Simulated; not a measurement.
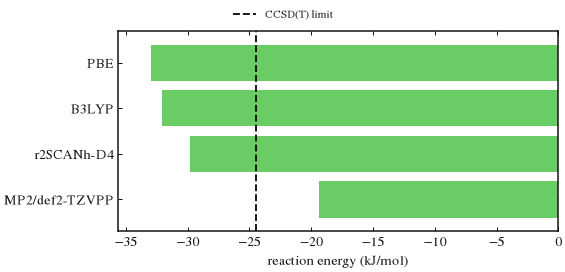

Electronic reaction energy of B₂SiNH₅ (BN1B[SiH2]1) + AlBSiH₆O (OB[SiH2][AlH2]) → AlB₂SiH₇O (BOB[SiH2][AlH2]) + BSiNH₄ (B1N[SiH2]1) (SMILES in brackets) at several levels (functionals in def2-TZVPP unless a basis is named), isolated molecules at PBE0-D4 triple-zeta geometries, minima by their frequencies, no zero-point or thermal terms. The line is frozen-core CCSD(T) at the basis limit (MP2 extrapolated from triple and quadruple zeta, plus CCSD(T) less MP2 in a smaller set). No dispersion term is added to PBE and B3LYP. The distance of MP2/def2-TZVPP to the limit includes basis error.

> What range do the values span, the line included?

From −33.0 kJ/mol (PBE) to −19.3 kJ/mol (MP2/def2-TZVPP).

> What do zero-point energy and temperature add?

Zero-point change −0.1 kJ/mol; at 298.15 K and 1 bar the CCSD(T) limit plus thermal terms gives an enthalpy of reaction of −24.4 and a free energy of −25.0 kJ/mol (harmonic PBE0-D4 modes, ideal gas).

Caveats: one conformer of each flexible molecule.
